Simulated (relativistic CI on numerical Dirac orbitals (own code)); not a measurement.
Run report: Ru⁶⁺, relativistic CI calculation

- system: Ru⁶⁺.
- method: Dirac-Coulomb-Breit CI, KLI orbitals optimised for each configuration, model QED (radiative potential, 1s self-energy scaled to tabulated hydrogen-like ionisation energies), valence Slater integrals scaled by 0.85, one configuration in a parametric crystal field (relativistic CI on numerical Dirac orbitals, in-house)

**Input**
```
atom Ru  Z=44  charge=6  electrons=38
nucleus A=102  rms_radius_fm=4.4809
hamiltonian dirac-coulomb  breit=on  qed=on  c_scale=1
orbitals kli  potential=per-configuration
slater_scale 0.85
correlation none
mixing on
configurations
  [Kr] 4d2
end
crystal_field D3d 10Dq=25400 Dsigma=110 Dtau=230
```

The program writes its results to a structured record and prints no log; tables and figures of this report are taken from that record.

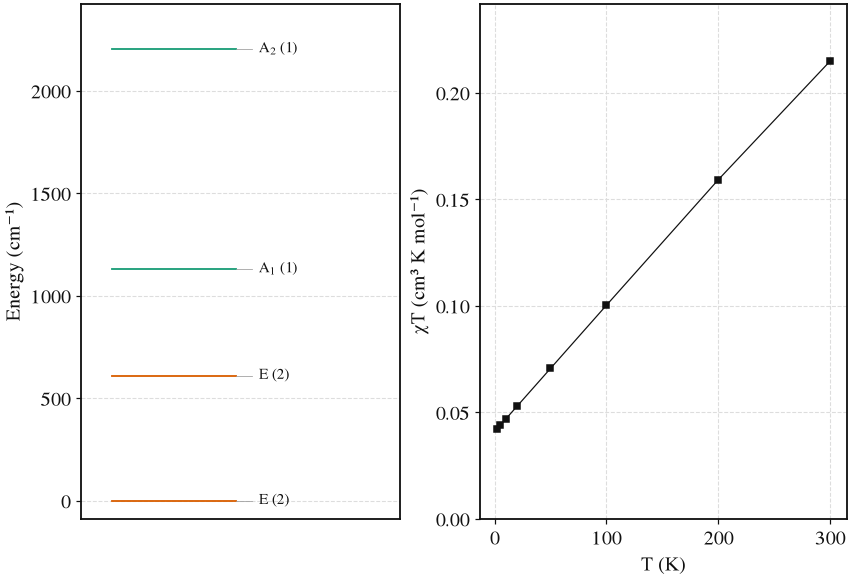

Ru⁶⁺ (4d²) in a field of D3d symmetry with 10Dq = 25,400, Dσ = 110, Dτ = 230 cm⁻¹. Labels give the double-group representation and, in brackets, the degeneracy; the lowest 4 of 30 levels are drawn. One open-shell configuration in a parametric field without covalency; powder susceptibility by Van Vleck's formula. The ground level is E, a doublet, with total spin S = 1.00 (from expectation values). The next level lies at 611 cm⁻¹ (E). The field lowers the ground state by 17,700 cm⁻¹ against the free ion. χT is 0.0421 cm³ K mol⁻¹ at 2 K, 0.0706 at 50 K and 0.215 at 300 K, an effective moment of 1.31 μB at room temperature.

**Key numbers**

- outcome: converged
- levels computed: 30
- hardware: 1 CPU thread, shared host
